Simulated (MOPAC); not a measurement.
**Geometry relaxation of C4H9F (part 1 of 4)**

The run: geometry relaxation of C4H9F, SMILES CC(C)CF. Method and program: PM6-D3, closed shell, dispersion D3 (MOPAC 23.2.5).

The atoms were displaced at random from an optimised geometry.

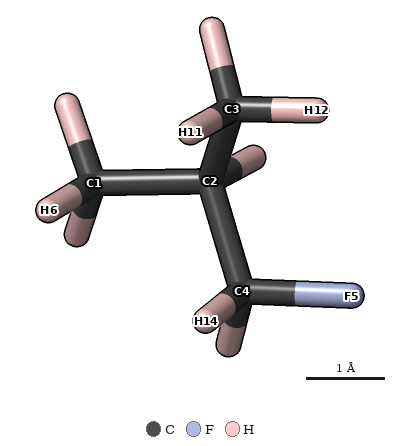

The structure as given in the input (stick view, seen at a tilt; atoms are numbered from 1 in the order of the input). Bond lengths as drawn: C–C 1.50 to 1.53 Å, C–F 1.43 Å and C–H 1.08 to 1.12 Å.

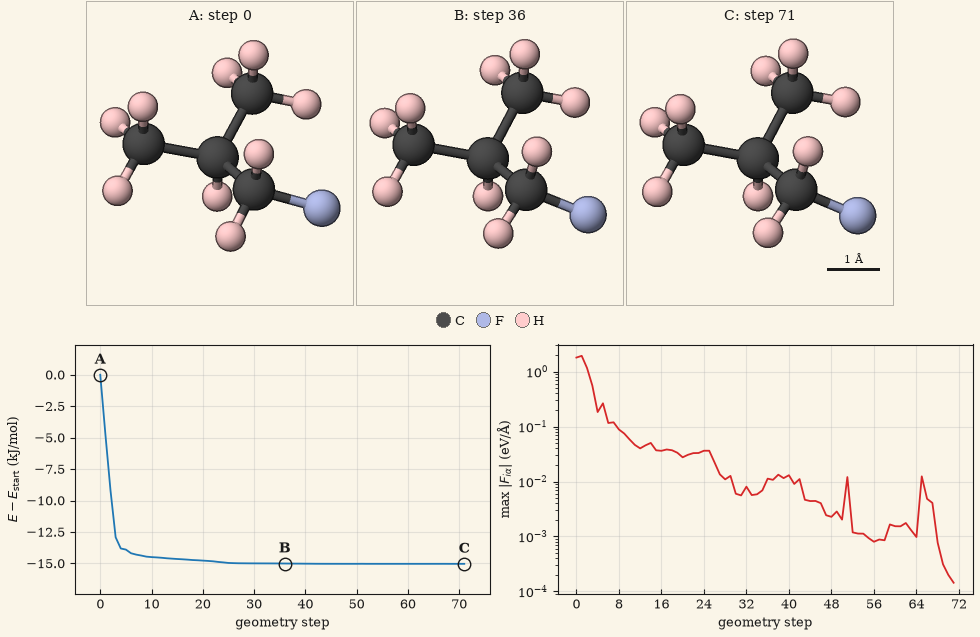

Frames of the relaxation (ball-and-stick view, seen at a tilt) above the curves, on which the letters mark them (steps are counted from 0).

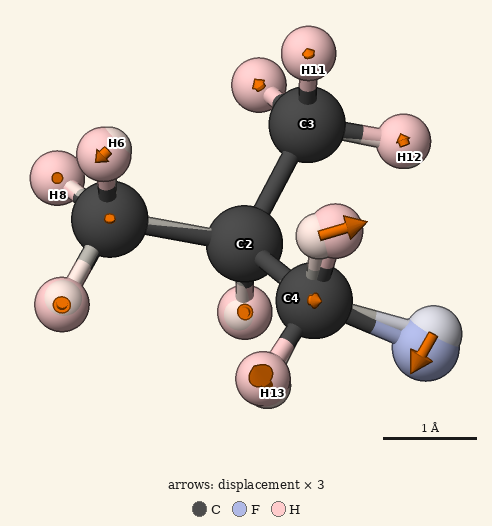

Start (faint) and end (solid) with the displacements as orange arrows, magnified 3 times (ball-and-stick view, seen at a tilt). The two geometries are laid on each other by the best rigid fit. The largest move after the best rigid fit is that of H14, 0.19 Å. Largest moves by element: H 0.19 Å, F 0.17 Å, C 0.05 Å. Distances before and after: C4–F5 1.431 → 1.375 Å, C2–C4 1.505 → 1.541 Å, C4–H14 1.077 → 1.105 Å, C2–C3 1.506 → 1.531 Å. Among the angles that change: C4–C2–H9 105.7° → 108.8°, C2–C1–H6 109.8° → 111.8°. The energy falls by 15.0 kJ/mol in 71 geometry steps. The largest force component goes from 1.8 to 0.00014 eV/Å. (Atoms are counted from 1 in the order of the input.)

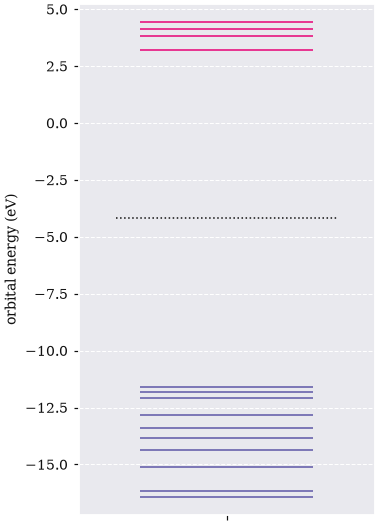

Orbital energies near the frontier; the dotted line parts filled from empty levels, and levels within 0.02 eV of each other stand side by side. Highest filled −11.58 eV, lowest empty 3.21 eV, 14.79 eV apart.

The input and output of the run follow.

### The input (input.mop)
```
gnorm=0.01 cycles=300 precise disp ef mullik pm6-d3 aux(precision=9) threads=1
C4H9F charge 0

C     -0.585713    -0.684388     1.163847
C      0.112119     0.308918     0.225069
C      1.374109    -0.267231    -0.362035
C     -0.883708     0.712818    -0.828369
F     -0.322907     1.719902    -1.675807
H     -0.864166    -1.591565     0.606042
H     -1.496240    -0.259536     1.619849
H      0.085111    -0.978073     1.958004
H      0.333801     1.224184     0.789934
H      2.096082    -0.499978     0.403430
H      1.161032    -1.158271    -0.934958
H      1.848511     0.462329    -1.060580
H     -1.790928     1.156800    -0.425481
H     -1.137263    -0.115016    -1.469198
```

Command:
```bash
mopac input.mop
```

### Output
```
MOPAC v23.2.5
PM6-D3 CALCULATION RESULTS

 *  PM6-D3     - CORRECT DISPERSION USING D3 METHOD
 *  PRECISE    - TIGHTER CRITERIA TO BE USED
 *  EF         - USE EF ROUTINE FOR MINIMUM SEARCH
 *  THREADS=1  - MULTI-THREADING NOT USED
 *  CYCLES=    - DO A MAXIMUM OF 300 STEPS
 *  GNORM      - EXIT WHEN GRADIENT NORM DROPS BELOW 0.010
 *  AUX        - OUTPUT AUXILIARY INFORMATION
 *  DISP       - PRINT DISPERSION AND HYDROGEN BOND ENERGIES
 *  MULLIK     - THE MULLIKEN ANALYSIS TO BE PERFORMED
gnorm=0.01 cycles=300 precise disp ef mullik pm6-d3 aux(precision=9) threads=1
 C4H9F charge 0

   ATOM   CHEMICAL          X               Y               Z
  NUMBER   SYMBOL      (ANGSTROMS)     (ANGSTROMS)     (ANGSTROMS)

     1       C         -0.58571300  *  -0.68438800  *   1.16384700  *
     2       C          0.11211900  *   0.30891800  *   0.22506900  *
     3       C          1.37410900  *  -0.26723100  *  -0.36203500  *
     4       C         -0.88370800  *   0.71281800  *  -0.82836900  *
     5       F         -0.32290700  *   1.71990200  *  -1.67580700  *
     6       H         -0.86416600  *  -1.59156500  *   0.60604200  *
     7       H         -1.49624000  *  -0.25953600  *   1.61984900  *
     8       H          0.08511100  *  -0.97807300  *   1.95800400  *
     9       H          0.33380100  *   1.22418400  *   0.78993400  *
    10       H          2.09608200  *  -0.49997800  *   0.40343000  *
    11       H          1.16103200  *  -1.15827100  *  -0.93495800  *
    12       H          1.84851100  *   0.46232900  *  -1.06058000  *
    13       H         -1.79092800  *   1.15680000  *  -0.42548100  *
    14       H         -1.13726300  *  -0.11501600  *  -1.46919800  *

          CARTESIAN COORDINATES

    NO.       ATOM           X           Y           Z

     1         C         -0.5857     -0.6844      1.1638
     2         C          0.1121      0.3089      0.2251
     3         C          1.3741     -0.2672     -0.3620
     4         C         -0.8837      0.7128     -0.8284
     5         F         -0.3229      1.7199     -1.6758
     6         H         -0.8642     -1.5916      0.6060
     7         H         -1.4962     -0.2595      1.6198
     8         H          0.0851     -0.9781      1.9580
     9         H          0.3338      1.2242      0.7899
    10         H          2.0961     -0.5000      0.4034
    11         H          1.1610     -1.1583     -0.9350
    12         H          1.8485      0.4623     -1.0606
    13         H         -1.7909      1.1568     -0.4255
    14         H         -1.1373     -0.1150     -1.4692

           Empirical Formula: C4 H9 F  =    14 atoms

      MOLECULAR POINT GROUP   :   C1

      RHF CALCULATION, NO. OF DOUBLY OCCUPIED LEVELS = 16

          Geometry optimization using EF

          DIAGONAL MATRIX USED AS START HESSIAN

 CYCLE:     1 TIME:   0.016 TIME LEFT:  2.00D  GRAD.:    83.070 HEAT: -71.81956
 CYCLE:     2 TIME:   0.000 TIME LEFT:  2.00D  GRAD.:    85.346 HEAT: -72.94990
 CYCLE:     3 TIME:   0.008 TIME LEFT:  2.00D  GRAD.:    51.651 HEAT: -74.02034
 CYCLE:     4 TIME:   0.008 TIME LEFT:  2.00D  GRAD.:    23.648 HEAT: -74.90819
 CYCLE:     5 TIME:   0.000 TIME LEFT:  2.00D  GRAD.:    12.647 HEAT: -75.12092
 CYCLE:     6 TIME:   0.008 TIME LEFT:  2.00D  GRAD.:    13.351 HEAT: -75.14224
 CYCLE:     7 TIME:   0.000 TIME LEFT:  2.00D  GRAD.:     7.775 HEAT: -75.21161
 CYCLE:     8 TIME:   0.008 TIME LEFT:  2.00D  GRAD.:     5.173 HEAT: -75.23740
 CYCLE:     9 TIME:   0.008 TIME LEFT:  2.00D  GRAD.:     5.949 HEAT: -75.25548
 CYCLE:    10 TIME:   0.000 TIME LEFT:  2.00D  GRAD.:     4.794 HEAT: -75.27620
 CYCLE:    11 TIME:   0.000 TIME LEFT:  2.00D  GRAD.:     3.322 HEAT: -75.28487
 CYCLE:    12 TIME:   0.008 TIME LEFT:  2.00D  GRAD.:     2.749 HEAT: -75.29069
 CYCLE:    13 TIME:   0.000 TIME LEFT:  2.00D  GRAD.:     2.235 HEAT: -75.29794
 CYCLE:    14 TIME:   0.008 TIME LEFT:  2.00D  GRAD.:     2.454 HEAT: -75.30745
 CYCLE:    15 TIME:   0.000 TIME LEFT:  2.00D  GRAD.:     3.375 HEAT: -75.31438
 CYCLE:    16 TIME:   0.008 TIME LEFT:  2.00D  GRAD.:     2.252 HEAT: -75.32087
 CYCLE:    17 TIME:   0.000 TIME LEFT:  2.00D  GRAD.:     2.197 HEAT: -75.32639
 CYCLE:    18 TIME:   0.000 TIME LEFT:  2.00D  GRAD.:     1.662 HEAT: -75.33282
 CYCLE:    19 TIME:   0.008 TIME LEFT:  2.00D  GRAD.:     1.479 HEAT: -75.34059
 CYCLE:    20 TIME:   0.000 TIME LEFT:  2.00D  GRAD.:     1.467 HEAT: -75.34516
 CYCLE:    21 TIME:   0.008 TIME LEFT:  2.00D  GRAD.:     1.871 HEAT: -75.35131
 CYCLE:    22 TIME:   0.000 TIME LEFT:  2.00D  GRAD.:     1.864 HEAT: -75.35741
 CYCLE:    23 TIME:   0.008 TIME LEFT:  2.00D  GRAD.:     1.824 HEAT: -75.36479
 CYCLE:    24 TIME:   0.000 TIME LEFT:  2.00D  GRAD.:     2.105 HEAT: -75.37661
 CYCLE:    25 TIME:   0.000 TIME LEFT:  2.00D  GRAD.:     2.137 HEAT: -75.38551
 CYCLE:    26 TIME:   0.008 TIME LEFT:  2.00D  GRAD.:     1.749 HEAT: -75.39599
 CYCLE:    27 TIME:   0.000 TIME LEFT:  2.00D  GRAD.:     1.128 HEAT: -75.39949
 CYCLE:    28 TIME:   0.008 TIME LEFT:  2.00D  GRAD.:     0.795 HEAT: -75.40199
 CYCLE:    29 TIME:   0.000 TIME LEFT:  2.00D  GRAD.:     0.611 HEAT: -75.40271
 CYCLE:    30 TIME:   0.008 TIME LEFT:  2.00D  GRAD.:     0.512 HEAT: -75.40359
 CYCLE:    31 TIME:   0.000 TIME LEFT:  2.00D  GRAD.:     0.408 HEAT: -75.40393
 CYCLE:    32 TIME:   0.000 TIME LEFT:  2.00D  GRAD.:     0.384 HEAT: -75.40432
 CYCLE:    33 TIME:   0.008 TIME LEFT:  2.00D  GRAD.:     0.384 HEAT: -75.40468
 CYCLE:    34 TIME:   0.000 TIME LEFT:  2.00D  GRAD.:     0.370 HEAT: -75.40498
 CYCLE:    35 TIME:   0.008 TIME LEFT:  2.00D  GRAD.:     0.390 HEAT: -75.40531
 CYCLE:    36 TIME:   0.000 TIME LEFT:  2.00D  GRAD.:     0.482 HEAT: -75.40586
 CYCLE:    37 TIME:   0.008 TIME LEFT:  2.00D  GRAD.:     0.618 HEAT: -75.40668
 CYCLE:    38 TIME:   0.000 TIME LEFT:  2.00D  GRAD.:     0.616 HEAT: -75.40756
 CYCLE:    39 TIME:   0.008 TIME LEFT:  2.00D  GRAD.:     0.631 HEAT: -75.40871
 CYCLE:    40 TIME:   0.000 TIME LEFT:  2.00D  GRAD.:     0.497 HEAT: -75.40913
 CYCLE:    41 TIME:   0.008 TIME LEFT:  2.00D  GRAD.:     0.576 HEAT: -75.41007
 CYCLE:    42 TIME:   0.000 TIME LEFT:  2.00D  GRAD.:     0.444 HEAT: -75.41046
 CYCLE:    43 TIME:   0.000 TIME LEFT:  2.00D  GRAD.:     0.552 HEAT: -75.41147
 CYCLE:    44 TIME:   0.008 TIME LEFT:  2.00D  GRAD.:     0.304 HEAT: -75.41185
 CYCLE:    45 TIME:   0.000 TIME LEFT:  2.00D  GRAD.:     0.214 HEAT: -75.41203
 CYCLE:    46 TIME:   0.008 TIME LEFT:  2.00D  GRAD.:     0.212 HEAT: -75.41219
 CYCLE:    47 TIME:   0.000 TIME LEFT:  2.00D  GRAD.:     0.201 HEAT: -75.41226
 CYCLE:    48 TIME:   0.008 TIME LEFT:  2.00D  GRAD.:     0.147 HEAT: -75.41235
 CYCLE:    49 TIME:   0.000 TIME LEFT:  2.00D  GRAD.:     0.127 HEAT: -75.41242
 CYCLE:    50 TIME:   0.008 TIME LEFT:  2.00D  GRAD.:     0.166 HEAT: -75.41247
 CYCLE:    51 TIME:   0.000 TIME LEFT:  2.00D  GRAD.:     0.118 HEAT: -75.41251
 CYCLE:    52 TIME:   0.008 TIME LEFT:  2.00D  GRAD.:     0.584 HEAT: -75.41179
 CYCLE:    53 TIME:   0.000 TIME LEFT:  2.00D  GRAD.:     0.069 HEAT: -75.41259
 CYCLE:    54 TIME:   0.008 TIME LEFT:  2.00D  GRAD.:     0.062 HEAT: -75.41261
 CYCLE:    55 TIME:   0.000 TIME LEFT:  2.00D  GRAD.:     0.063 HEAT: -75.41265
 CYCLE:    56 TIME:   0.000 TIME LEFT:  2.00D  GRAD.:     0.040 HEAT: -75.41265
 CYCLE:    57 TIME:   0.008 TIME LEFT:  2.00D  GRAD.:     0.039 HEAT: -75.41265
 CYCLE:    58 TIME:   0.000 TIME LEFT:  2.00D  GRAD.:     0.043 HEAT: -75.41265
 CYCLE:    59 TIME:   0.000 TIME LEFT:  2.00D  GRAD.:     0.042 HEAT: -75.41265
 CYCLE:    60 TIME:   0.008 TIME LEFT:  2.00D  GRAD.:     0.088 HEAT: -75.41267
 CYCLE:    61 TIME:   0.000 TIME LEFT:  2.00D  GRAD.:     0.077 HEAT: -75.41268
 CYCLE:    62 TIME:   0.008 TIME LEFT:  2.00D  GRAD.:     0.073 HEAT: -75.41272
 CYCLE:    63 TIME:   0.000 TIME LEFT:  2.00D  GRAD.:     0.084 HEAT: -75.41275
 CYCLE:    64 TIME:   0.000 TIME LEFT:  2.00D  GRAD.:     0.072 HEAT: -75.41275
 CYCLE:    65 TIME:   0.008 TIME LEFT:  2.00D  GRAD.:     0.053 HEAT: -75.41277
 CYCLE:    66 TIME:   0.000 TIME LEFT:  2.00D  GRAD.:     0.545 HEAT: -75.41251
 CYCLE:    67 TIME:   0.000 TIME LEFT:  2.00D  GRAD.:     0.211 HEAT: -75.41263
 CYCLE:    68 TIME:   0.008 TIME LEFT:  2.00D  GRAD.:     0.271 HEAT: -75.41236
 CYCLE:    69 TIME:   0.000 TIME LEFT:  2.00D  GRAD.:     0.042 HEAT: -75.41278
 CYCLE:    70 TIME:   0.008 TIME LEFT:  2.00D  GRAD.:     0.015 HEAT: -75.41278
 CYCLE:    71 TIME:   0.000 TIME LEFT:  2.00D  GRAD.:     0.011 HEAT: -75.41278
 CYCLE:    72 TIME:   0.008 TIME LEFT:  2.00D  GRAD.:     0.007 HEAT: -75.41278

     GRADIENT =  0.00737 IS LESS THAN CUTOFF =  0.01000

 -------------------------------------------------------------------------------
 gnorm=0.01 cycles=300 precise disp ef mullik pm6-d3 aux(precision=9) threads=1
 C4H9F charge 0

     GEOMETRY OPTIMISED USING EIGENVECTOR FOLLOWING (EF).
     SCF FIELD WAS ACHIEVED

                              PM6-D3 CALCULATION

          FINAL HEAT OF FORMATION =        -75.41278 KCAL/MOL =    -315.52708 KJ/MOL

          TOTAL ENERGY            =     -25000.51430 KCAL/MOL = ELECTRONIC ENERGY + CORE-CORE REPULSION
          ENERGY OF ATOMS         =      24928.03366 KCAL/MOL
                              SUM =        -72.48064 KCAL/MOL
          DISPERSION ENERGY       =         -2.93214 KCAL/MOL
                              SUM =        -75.41278 KCAL/MOL = FINAL HEAT OF FORMATION

          TOTAL ENERGY            =      -1084.12491 EV
          ELECTRONIC ENERGY       =      -3738.86561 EV
          CORE-CORE REPULSION     =       2654.74070 EV
          COSMO AREA              =        121.35 SQUARE ANGSTROMS
          COSMO VOLUME            =        110.51 CUBIC ANGSTROMS

          GRADIENT NORM           =          0.00737          =       0.00197 PER ATOM
          IONIZATION POTENTIAL    =         11.577855 EV
          HOMO LUMO ENERGIES (EV) =        -11.578  3.207
          NO. OF FILLED LEVELS    =         16
          MOLECULAR WEIGHT        =         76.1135         POINT GROUP:  C1

          MOLECULAR DIMENSIONS (Angstroms)

            Atom       Atom       Distance
            H     8    F     5     4.53387
            H    13    H    10     3.81757
            H     9    H    11     2.80714

          SCF CALCULATIONS        =         78

          WALL-CLOCK TIME         =      0.273 SECONDS
          COMPUTATION TIME        =      0.163 SECONDS

   ATOM   CHEMICAL          X               Y               Z
  NUMBER   SYMBOL      (ANGSTROMS)     (ANGSTROMS)     (ANGSTROMS)

     1       C         -0.57799096  *  -0.65483182  *   1.17914829  *
     2       C          0.11177806  *   0.31697927  *   0.21528011  *
     3       C          1.38461207  *  -0.30370079  *  -0.36642932  *
     4       C         -0.87741994  *   0.70152352  *  -0.90203447  *
     5       F         -0.38371166  *   1.77938946  *  -1.59811737  *
     6       H         -0.89945767  *  -1.57136671  *   0.67183028  *
     7       H         -1.45983855  *  -0.20500680  *   1.64792959  *
     8       H          0.10142971  *  -0.95493461  *   1.98575370  *
     9       H          0.39349483  *   1.24173271  *   0.78099705  *
    10       H          2.09918205  *  -0.55739332  *   0.42434469  *
    11       H          1.17271201  *  -1.22249539  *  -0.92401222  *
    12       H          1.88898580  *   0.38719814  *  -1.05298746  *
    13       H         -1.85891961  *   1.01304113  *  -0.49857174  *
    14       H         -1.02110355  *  -0.11314427  *  -1.63509974  *

                             CARTESIAN COORDINATES

   1    C       -0.577990963    -0.654831821     1.179148288
   2    C        0.111778064     0.316979271     0.215280106
   3    C        1.384612074    -0.303700788    -0.366429321
   4    C       -0.877419943     0.701523518    -0.902034466
   5    F       -0.383711661     1.779389463    -1.598117374
   6    H       -0.899457668    -1.571366714     0.671830280
   7    H       -1.459838554    -0.205006798     1.647929587
   8    H        0.101429708    -0.954934606     1.985753696
   9    H        0.393494833     1.241732713     0.780997054
  10    H        2.099182047    -0.557393321     0.424344690
  11    H        1.172712010    -1.222495392    -0.924012221
  12    H        1.888985803     0.387198139    -1.052987463
  13    H       -1.858919606     1.013041132    -0.498571737
  14    H       -1.021103549    -0.113144272    -1.635099741

           Empirical Formula: C4 H9 F  =    14 atoms

      MOLECULAR POINT GROUP   :   C1

                  EIGENVALUES
 -40.76962 -28.69412 -24.33852 -23.95447 -19.90971 -17.06988 -16.42307 -16.17314
 -15.09805 -14.35278 -13.84595 -13.39652 -12.81657 -12.09070 -11.83687 -11.57785
   3.20670   3.83047   4.13130   4.43581   5.41987   5.58772   5.67117   5.70780
   5.82160   5.93523   6.13519   6.66129   6.87624

              NET ATOMIC CHARGES AND DIPOLE CONTRIBUTIONS

  ATOM NO.   TYPE          CHARGE      No. of ELECS.   s-Pop       p-Pop
    1          C          -0.498554        4.4986     1.08780     3.41075
    2          C          -0.017108        4.0171     1.08210     2.93501
    3          C          -0.490256        4.4903     1.08711     3.40315
    4          C          -0.107252        4.1073     1.13328     2.97398
    5          F          -0.200493        7.2005     1.97241     5.22808
    6          H           0.153807        0.8462     0.84619
    7          H           0.150838        0.8492     0.84916
    8          H           0.157239        0.8428     0.84276
    9          H           0.129307        0.8707     0.87069
   10          H           0.151267        0.8487     0.84873
   11          H           0.151362        0.8486     0.84864
   12          H           0.159288        0.8407     0.84071
   13          H           0.128637        0.8714     0.87136
   14          H           0.131917        0.8681     0.86808
 DIPOLE           X         Y         Z       TOTAL
 POINT-CHG.    -0.438    -1.520     1.187     1.978
 HYBRID         0.048     0.019    -0.132     0.142
 SUM           -0.389    -1.501     1.055     1.876

          ATOMIC ORBITAL ELECTRON POPULATIONS

     Atom    s        px        py        pz
    1  C   1.08780   1.15194   1.13060   1.12821
    2  C   1.08210   0.94331   1.02713   0.96457
    3  C   1.08711   1.08580   1.15831   1.15904
    4  C   1.13328   1.03358   0.92939   1.01100
    5  F   1.97241   1.89993   1.53218   1.79596
    6  H   0.84619
    7  H   0.84916
    8  H   0.84276
    9  H   0.87069
   10  H   0.84873
   11  H   0.84864
   12  H   0.84071
   13  H   0.87136
   14  H   0.86808

           MULLIKEN POPULATION ANALYSIS

        MULLIKEN POPULATIONS AND CHARGES

      NO.  ATOM   POPULATION      CHARGE
        1    C     4.633704     -0.633704
        2    C     4.048559     -0.048559
        3    C     4.622640     -0.622640
        4    C     4.185375     -0.185375
        5    F     7.209038     -0.209038
        6    H     0.802191      0.197809
        7    H     0.806277      0.193723
        8    H     0.798679      0.201321
        9    H     0.830329      0.169671
       10    H     0.806049      0.193951
       11    H     0.805312      0.194688
       12    H     0.795838      0.204162
       13    H     0.830256      0.169744
       14    H     0.825754      0.174246

          Chemical-Potential Equalization

          Energy                    =                  NaN   kcal/mol
          Pot(1)                    =                  NaN   eV
          Dipole correction(1)      =                  NaN   au

 *                    *
 * JOB ENDED NORMALLY *
 *                    *

 TOTAL JOB TIME:             0.28 SECONDS

 == MOPAC DONE ==
```

### Trajectory as extended XYZ (Å, eV, eV/Å), 57 of the 72 frames kept, from step=0 to step=71
```
14
Properties=species:S:1:pos:R:3:forces:R:3 step=0 energy=-3.11439
C    -0.5857   -0.6844    1.1638   -0.2538  -0.0781  -0.2328
C     0.1121    0.3089    0.2251   -0.3171   0.1882   0.8112
C     1.3741   -0.2672   -0.3620    0.4343   0.4288  -0.6356
C    -0.8837    0.7128   -0.8284    0.2915   1.5523  -1.8017
F    -0.3229    1.7199   -1.6758   -0.6841  -1.2317   1.0508
H    -0.8642   -1.5916    0.6060   -0.0619   0.0030   0.1764
H    -1.4962   -0.2595    1.6198    0.1963  -0.1054  -0.0830
H     0.0851   -0.9781    1.9580    0.1668  -0.1573   0.3566
H     0.3338    1.2242    0.7899    0.4386   0.4748   0.5396
H     2.0961   -0.5000    0.4034    0.3571  -0.1566   0.2798
H     1.1610   -1.1583   -0.9350    0.0714  -0.4173  -0.2302
H     1.8485    0.4623   -1.0606   -0.0502  -0.2830   0.2341
H    -1.7909    1.1568   -0.4255   -0.3566   0.2318   0.1710
H    -1.1373   -0.1150   -1.4692   -0.2324  -0.4493  -0.6362
```
